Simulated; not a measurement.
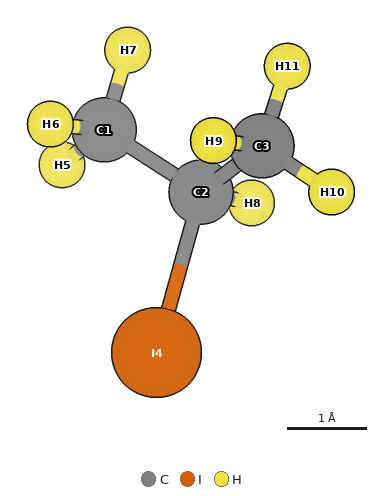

Figure 1. The structure as given in the input (ball-and-stick view, seen at a tilt; atoms are numbered from 1 in the order of the input).

**What a change does: single-point calculation on C3H7I**

System: C3H7I, SMILES CC(C)I.
Method of run A: RKS PBE0-D4/def2-TZVPP.

The geometry comes from this level: PBE0-D4/def2-TZVP. Text and figures count atoms from 1; the logs count them from 0 in places.

**The input, run A**
```yaml
crystal:
  periodic: [false, false, false]
  atoms:
    - {symbol: C, position_ang: [0.028814, 0.879912, -0.947036]}
    - {symbol: C, position_ang: [-0.209082, -0.436791, -0.247896]}
    - {symbol: C, position_ang: [0.411533, -0.510637, 1.126325]}
    - {symbol: I, position_ang: [-2.344582, -0.801415, -0.098253]}
    - {symbol: H, position_ang: [-0.424857, 0.902585, -1.937978]}
    - {symbol: H, position_ang: [-0.373106, 1.712288, -0.365609]}
    - {symbol: H, position_ang: [1.107796, 1.035377, -1.059659]}
    - {symbol: H, position_ang: [0.122634, -1.269579, -0.867655]}
    - {symbol: H, position_ang: [0.022313, 0.275630, 1.776510]}
    - {symbol: H, position_ang: [0.229013, -1.473166, 1.604367]}
    - {symbol: H, position_ang: [1.494924, -0.371202, 1.037584]}
basis:
  gaussian: {orbitals: def2-TZVPP}
hamiltonian: {xc: pbe0, dispersion: d4}
output: {orbitals: {seedname: orbitals}}
```

Command:
```bash
dft run in.yaml --threads 4 --pin off --events-out ev --progress --plain --max-ram 10444MiB
```

Hardware: 4 threads of Arm Neoverse V2, 23 GiB of memory available, shared host.

**Output (run A)**
```
Functional definition: PBE0
  parameter a = 0.25
  parameter kappa = 0.804
  parameter beta = 0.06672455060314922
  exchange = (1 - a)*pbe_x(kappa = kappa, mu = beta*pi^2/3) + a*exact_x
  correlation = pbe_c(beta = beta)
1371 factors; their error is unknown
mean field evaluation 1: about -11314.2075 eV, gradient 6.4e1 eV
mean field evaluation 2: about -11304.0393 eV, gradient 8.8e1 eV
mean field evaluation 4: about -11323.9113 eV, gradient 5.2e0 eV
mean field evaluation 8: about -11323.9573 eV, gradient 5.3e-2 eV
mean field evaluation 16: about -11324.2115 eV, gradient 1.5e-4 eV
mean field -11324.21149865 eV, -416.1570967490 hartree, gradient 3.8e-5 eV, S^2 0.000000; 0 other end points of the search recorded, 0 dependent functions left out
reference -11324.21152900 eV, -416.1570978643 hartree; 25, 25 occupied and 216, 216 virtual orbitals, 1371 factors
Total energy: -11324.40629964 eV, -416.1642555535 hartree
```

Run B used a changed input.

**The two runs side by side**

```csv
quantity,run A,run B
outcome,converged,converged
total energy (hartree),−416.164256,−416.024848
HOMO (eV),−7.15,−7.06
LUMO (eV),−0.72,−0.56
basis functions,241,103
wall time (shared host),2.2 s,0.9 s
```

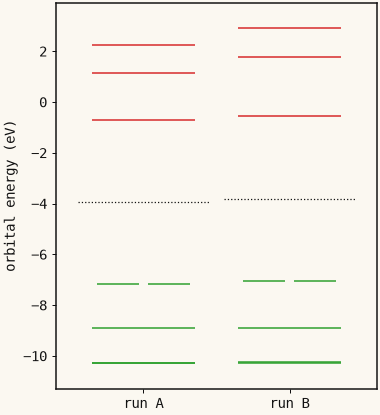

Figure 2. The five highest filled and three lowest empty orbital energies of the two runs; the dotted lines part filled from empty levels. The HOMO–LUMO gap is 6.43 eV in run A and 6.49 eV in run B.

Which change of the input explains these differences?

The change (lines with − go, lines with + come):
```diff
-  gaussian: {orbitals: def2-TZVPP}
+  gaussian: {orbitals: def2-SVP}
```

The total energy of run B is 87.5 kcal/mol higher, which measures the change of settings and not a stability. The HOMO goes from −7.15 to −7.06 eV. The LUMO goes from −0.72 to −0.56 eV. The basis functions go from 241 to 103.

**Output (run B)**
```
Functional definition: PBE0
  parameter a = 0.25
  parameter kappa = 0.804
  parameter beta = 0.06672455060314922
  exchange = (1 - a)*pbe_x(kappa = kappa, mu = beta*pi^2/3) + a*exact_x
  correlation = pbe_c(beta = beta)
1252 factors; their error is unknown
mean field evaluation 1: about -11313.9382 eV, gradient 5.0e1 eV
mean field evaluation 2: about -11309.6724 eV, gradient 6.3e1 eV
mean field evaluation 4: about -11320.2912 eV, gradient 2.8e0 eV
mean field evaluation 8: about -11320.4180 eV, gradient 4.8e-2 eV
mean field -11320.41804055 eV, -416.0176897352 hartree, gradient 3.3e-5 eV, S^2 0.000000; 0 other end points of the search recorded, 0 dependent functions left out
reference -11320.41806550 eV, -416.0176906520 hartree; 25, 25 occupied and 78, 78 virtual orbitals, 1252 factors
Total energy: -11320.61283614 eV, -416.0248483412 hartree
```
